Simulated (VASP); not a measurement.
# Electron bands of bilayer of antimonene

Bilayer of antimonene; a = 4.064 Å in the plane. These bands were computed with PBE in VASP (a plane-wave cutoff of 350 eV and 9 × 9 × 1 k-points). Dots are the computed points. Zero is the top of the valence band.

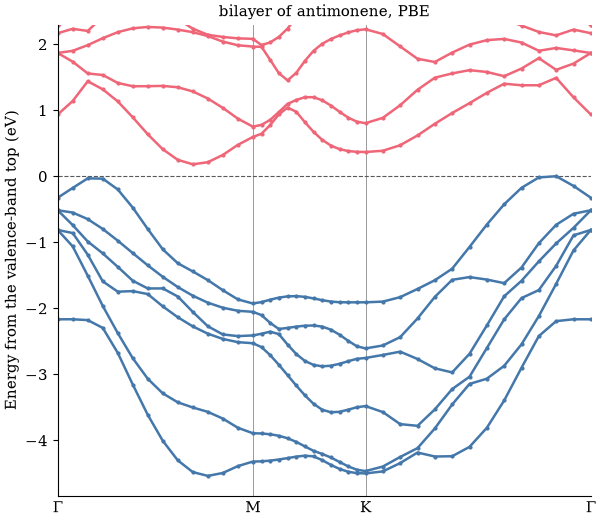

On the lines shown, the highest filled state is between Γ and K (about 15 % of the way from Γ), the lowest empty one between M and Γ (about 31 % of the way from M). That makes an indirect gap of 0.18 eV. Vertical transitions start at 1.26 eV, at Γ. The uppermost set of filled bands, six in number, spans 4.5 eV on these lines. Spin–orbit coupling is left out.

| point | highest filled (eV) | lowest empty (eV) | difference (eV) |
| --- | --- | --- | --- |
| Γ | −0.33 | 0.94 | 1.26 |
| M | −1.93 | 0.59 | 2.52 |
| K | −1.91 | 0.37 | 2.28 |

The run (VASP, SCF and bands, PBE+D3(BJ), Sb, 4 atoms, k-mesh 9×9×1, cutoff 350 eV) took 12 s on 4 MPI ranks of Intel Xeon 6975P-C (Granite Rapids), shared host.
